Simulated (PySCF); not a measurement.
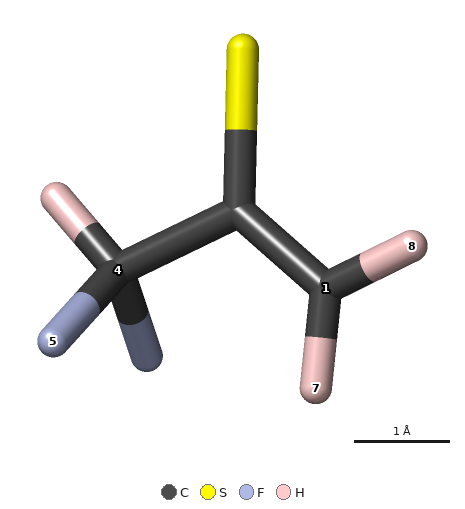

**Figure 1.** The starting structure (stick view, seen at a tilt; atoms are numbered from 1 in the order of the input). Bond lengths as drawn: C–C 1.33 to 1.53 Å, C–F 1.38 Å, C–H 1.06 to 1.10 Å and C–S 1.71 Å.

## Geometry relaxation, with input and output: C₃H₃F₂S (charge −1)

- system: C₃H₃F₂S, charge −1
- method: PBE0-D3(BJ)/def2-SVP geometry optimisation, gas phase (PySCF 2.14.0)

Input
```
{"job": {"xc": "PBE0", "basis": "def2-SVP", "d3": "d3bj", "grid": 1, "shake": 0.01, "kind": "geom"}, "charge": -1, "multiplicity": 1}
C     -1.337460    -0.117570    -0.301600
C     -0.247750     0.533810     0.096760
S     -0.115010     2.164400     0.577560
C      1.082760    -0.222040     0.144970
F      1.413650    -0.753490    -1.081540
F      0.994070    -1.323600     0.966260
H     -1.330020    -1.134710    -0.590620
H     -2.284210     0.430740    -0.362740
H      1.881780     0.405300     0.517220
```

The first line tells a small driver script what to run in PySCF; the rest is the geometry in Å.

Machine: 1 CPU thread, shared host.

Launch command:
```bash
OMP_NUM_THREADS=1 python <driver script> task.json out
```

Log
```
step   0  E = -713.18961645  max force = 0.035402
step   1  E = -713.19297941  max force = 0.010508
step   2  E = -713.19329462  max force = 0.002413
step   3  E = -713.19339905  max force = 0.001796
step   4  E = -713.19362995  max force = 0.004767
step   5  E = -713.19406122  max force = 0.009258
step   6  E = -713.19247133  max force = 0.014875
step   7  E = -713.19433118  max force = 0.010535
step   8  E = -713.19465758  max force = 0.004646
step   9  E = -713.19471924  max force = 0.001670
step  10  E = -713.19472672  max force = 0.000196
optimisation converged
```

Trajectory as extended XYZ (Å, eV, eV/Å), 11 frames, from step=0 to step=10
```
9
Properties=species:S:1:pos:R:3:forces:R:3 step=0 energy=-19406.87796
C    -1.3375   -0.1176   -0.3016   -1.3982   0.5131  -0.2004
C    -0.2477    0.5338    0.0968    1.8204   0.4298   0.3889
S    -0.1150    2.1644    0.5776    0.1170   0.6934   0.2149
C     1.0828   -0.2220    0.1450   -1.4601  -0.9888  -0.3433
F     1.4137   -0.7535   -1.0815    0.1591   0.3237   0.2105
F     0.9941   -1.3236    0.9663    0.1232   0.0924   0.0466
H    -1.3300   -1.1347   -0.5906    0.0844  -1.4216  -0.3798
H    -2.2842    0.4307   -0.3627    0.0246  -0.0900   0.0326
H     1.8818    0.4053    0.5172    0.5296   0.4479   0.0301
9
Properties=species:S:1:pos:R:3:forces:R:3 step=1 energy=-19406.96947
C    -1.3628   -0.1573   -0.1536    0.1820  -0.2663   0.0728
C    -0.2414    0.5308    0.1970   -0.1932  -0.0701  -0.0939
S    -0.0901    2.1485    0.7713    0.0139  -0.0422  -0.0125
C     1.0660   -0.1994    0.0085    0.5277   0.5403  -0.0155
F     1.3603   -0.3905   -1.3176   -0.0781  -0.1006  -0.0032
F     1.0909   -1.4430    0.5681   -0.0869  -0.1692  -0.0021
H    -1.3051   -1.2061   -0.4862    0.0028   0.2085   0.0384
H    -2.3456    0.3015   -0.0651   -0.1560   0.0881   0.0028
H     1.8964    0.4006    0.4384   -0.2123  -0.1885   0.0132
9
Properties=species:S:1:pos:R:3:forces:R:3 step=2 energy=-19406.97805
C    -1.3615   -0.1603   -0.1403    0.0200  -0.0608   0.0530
C    -0.2395    0.5345    0.1901   -0.0451   0.0134  -0.0183
S    -0.0899    2.1509    0.7647    0.0250   0.0204  -0.0101
C     1.0744   -0.1903    0.0010   -0.0451   0.0782  -0.1174
F     1.3630   -0.3883   -1.3253    0.0304   0.0693   0.0397
F     1.0706   -1.4446    0.5447    0.0288  -0.1241   0.0643
H    -1.2983   -1.2015   -0.4778   -0.0132   0.0291  -0.0024
H    -2.3501    0.2978   -0.0480    0.0258   0.0098  -0.0012
H     1.9000    0.3870    0.4517   -0.0266  -0.0354  -0.0076
9
Properties=species:S:1:pos:R:3:forces:R:3 step=3 energy=-19406.98089
C    -1.3631   -0.1659   -0.1266   -0.0816   0.0700   0.0478
C    -0.2407    0.5340    0.1880    0.0574  -0.0437  -0.0072
S    -0.0800    2.1529    0.7533   -0.0110   0.0205  -0.0226
C     1.0742   -0.1891   -0.0060   -0.0923  -0.0307  -0.0617
F     1.3740   -0.3647   -1.3319    0.0099   0.0431   0.0392
F     1.0689   -1.4542    0.5223    0.0141  -0.0322  -0.0173
H    -1.3100   -1.2051   -0.4649    0.0245  -0.0342  -0.0070
H    -2.3490    0.2994   -0.0332    0.0323  -0.0122   0.0025
H     1.8943    0.3780    0.4601    0.0467   0.0193   0.0264
9
Properties=species:S:1:pos:R:3:forces:R:3 step=4 energy=-19406.98717
C    -1.3724   -0.1737   -0.0776   -0.0965   0.1318  -0.0209
C    -0.2404    0.5290    0.1844    0.1217   0.0029   0.0359
S    -0.0669    2.1619    0.7061    0.0093   0.0185  -0.0396
C     1.0750   -0.1897   -0.0286   -0.1729  -0.2451   0.0706
F     1.4064   -0.2826   -1.3516   -0.0159   0.0033  -0.0097
F     1.0608   -1.4915    0.4284   -0.0235   0.1950  -0.1361
H    -1.3258   -1.2132   -0.4047   -0.0092  -0.1562  -0.0197
H    -2.3523    0.3058    0.0164    0.0485  -0.0476   0.0195
H     1.8842    0.3392    0.4882    0.1385   0.0973   0.0999
9
Properties=species:S:1:pos:R:3:forces:R:3 step=5 energy=-19406.99891
C    -1.3777   -0.1946    0.0015   -0.1437   0.2397  -0.0589
C    -0.2412    0.5258    0.1773    0.2079   0.0005  -0.0024
S    -0.0363    2.1840    0.6042   -0.0532  -0.0154  -0.0475
C     1.0712   -0.1842   -0.0618   -0.1771  -0.4761   0.1819
F     1.4618   -0.1236   -1.3646   -0.0008   0.0044  -0.0922
F     1.0265   -1.5391    0.2389   -0.0159   0.3507  -0.1612
H    -1.3495   -1.2456   -0.2857    0.0301  -0.1533   0.0017
H    -2.3485    0.2999    0.1009   -0.0103  -0.0515   0.0444
H     1.8623    0.2627    0.5501    0.1631   0.1010   0.1343
9
Properties=species:S:1:pos:R:3:forces:R:3 step=6 energy=-19406.95564
C    -1.3827   -0.2195    0.1944   -0.0941   0.1894  -0.0628
C    -0.2418    0.5114    0.1466    0.1724   0.2062  -0.3571
S    -0.0027    2.2131    0.3140   -0.1653  -0.0529   0.1940
C     1.0596   -0.1882   -0.1424   -0.1398  -0.7533   0.1032
F     1.6397    0.2679   -1.2733    0.0752  -0.1328  -0.2793
F     0.9444   -1.5763   -0.3188    0.0003   0.7649   0.1192
H    -1.3838   -1.2972    0.0361    0.0279  -0.1372  -0.0239
H    -2.3330    0.3048    0.3243   -0.0508  -0.0689   0.1292
H     1.7691   -0.0308    0.6801    0.1742  -0.0154   0.1776
9
Properties=species:S:1:pos:R:3:forces:R:3 step=7 energy=-19407.00625
C    -1.3837   -0.2063    0.0949   -0.0828   0.1567  -0.0546
C    -0.2393    0.5201    0.1596    0.1400   0.0680  -0.1212
S    -0.0123    2.2050    0.4536   -0.0633  -0.0566   0.0331
C     1.0663   -0.1879   -0.1002   -0.1171  -0.5417   0.1902
F     1.5529    0.0790   -1.3379    0.0138  -0.0233  -0.1787
F     0.9784   -1.5776   -0.0349    0.0110   0.5041  -0.0543
H    -1.3732   -1.2755   -0.1216    0.0294  -0.0894   0.0042
H    -2.3436    0.3024    0.2159   -0.0396  -0.0435   0.0665
H     1.8233    0.1260    0.6315    0.1087   0.0257   0.1148
9
Properties=species:S:1:pos:R:3:forces:R:3 step=8 energy=-19407.01514
C    -1.3826   -0.1958    0.0508    0.0224   0.0007  -0.0185
C    -0.2370    0.5275    0.1537    0.0099   0.0244   0.0223
S    -0.0210    2.2023    0.5013   -0.0248  -0.0257  -0.0107
C     1.0671   -0.1901   -0.0853    0.0351  -0.2389   0.1521
F     1.5296    0.0043   -1.3505    0.0316   0.0121  -0.1096
F     0.9819   -1.5621    0.0576   -0.0055   0.1921  -0.0464
H    -1.3618   -1.2660   -0.1792    0.0090   0.0317   0.0264
H    -2.3477    0.2947    0.1964   -0.0415   0.0036   0.0030
H     1.8401    0.1704    0.6162   -0.0364   0.0001  -0.0185
9
Properties=species:S:1:pos:R:3:forces:R:3 step=9 energy=-19407.01681
C    -1.3826   -0.1933    0.0611    0.0250  -0.0327   0.0020
C    -0.2350    0.5289    0.1501   -0.0181   0.0344   0.0044
S    -0.0184    2.2051    0.4857   -0.0034  -0.0096  -0.0057
C     1.0665   -0.1938   -0.0918    0.0233  -0.0859   0.0697
F     1.5418    0.0235   -1.3512    0.0131   0.0176  -0.0315
F     0.9700   -1.5623    0.0207    0.0060   0.0375  -0.0072
H    -1.3603   -1.2671   -0.1509   -0.0082   0.0317   0.0044
H    -2.3484    0.2953    0.2133   -0.0125   0.0059  -0.0006
H     1.8351    0.1491    0.6238   -0.0252   0.0010  -0.0355
9
Properties=species:S:1:pos:R:3:forces:R:3 step=10 energy=-19407.01702
C    -1.3829   -0.1923    0.0651    0.0010  -0.0076   0.0089
C    -0.2339    0.5283    0.1504   -0.0091   0.0060  -0.0038
S    -0.0174    2.2049    0.4813    0.0082  -0.0017  -0.0006
C     1.0673   -0.1969   -0.0928   -0.0064  -0.0067   0.0101
F     1.5430    0.0261   -1.3523    0.0039   0.0046  -0.0086
F     0.9705   -1.5639    0.0143   -0.0022   0.0006   0.0034
H    -1.3657   -1.2658   -0.1447    0.0042   0.0031  -0.0021
H    -2.3476    0.2991    0.2178    0.0021   0.0018  -0.0011
H     1.8355    0.1456    0.6219   -0.0016   0.0000  -0.0062
```

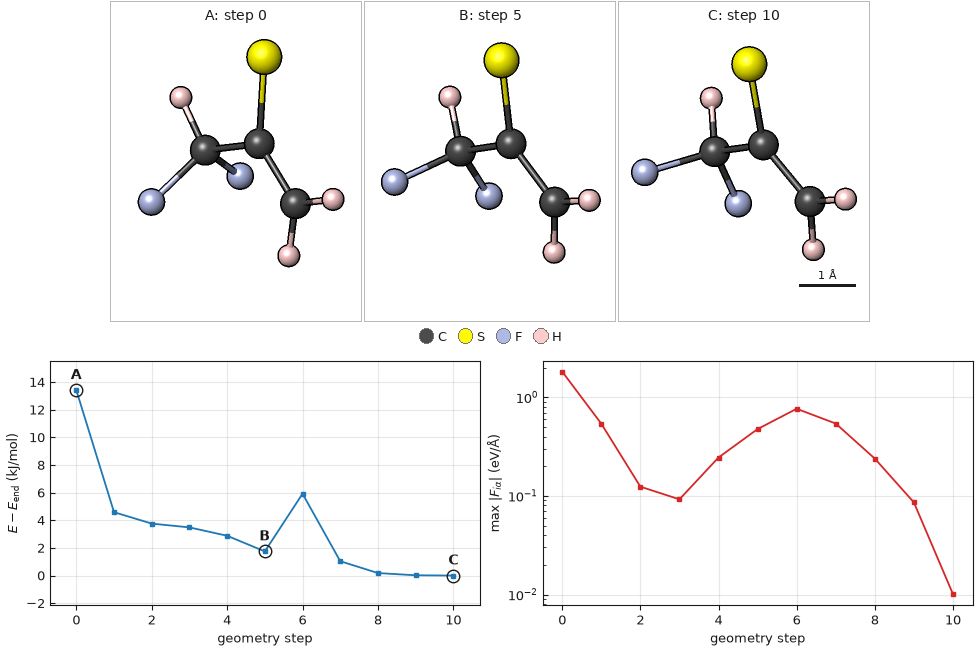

**Figure 2.** Frames of the relaxation (ball-and-stick view, seen at a tilt) above the curves, on which the letters mark them (steps are counted from 0).

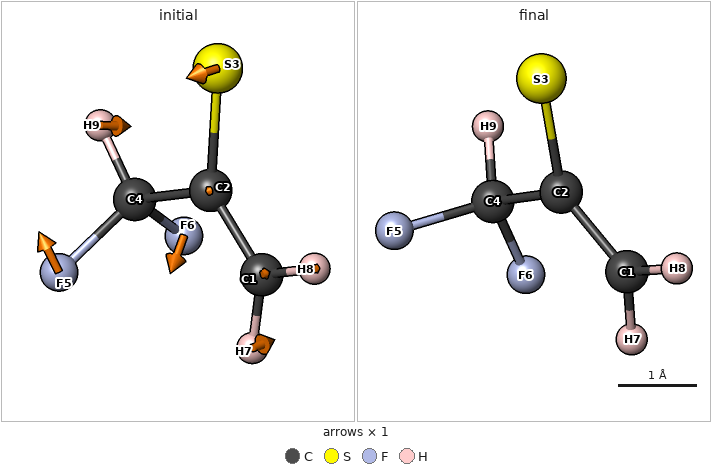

**Figure 3.** Before (left) and after (right) the relaxation, at one scale (ball-and-stick view, seen at a tilt). The orange arrows give the displacements, at true length. The largest move after the best rigid fit is that of F5, 0.61 Å. By element the largest moves are F 0.61 Å, S 0.52 Å, H 0.49 Å, C 0.14 Å. Among the contacts that change: C1–H7 1.057 → 1.094 Å, C1–C2 1.331 → 1.359 Å, C4–H9 1.082 → 1.104 Å, C2–C4 1.531 → 1.509 Å. Among the angles that change: F5–C4–H9 110.7° → 107.7°, C2–C4–F6 111.0° → 113.9°. After 10 geometry steps the energy has fallen by 13.4 kJ/mol. The largest force component goes from 1.8 to 0.01 eV/Å. (Atoms are counted from 1 in the order of the input.)

Summary

| quantity | value |
| --- | --- |
| outcome | converged |
| total energy | −713.194727 hartree |
| point group | C1 |
| wall time | 1.7 min |
| peak memory | 0.43 GiB |

Hardware used: one thread of Intel Xeon at 2.5 GHz. The machine was shared with other jobs.
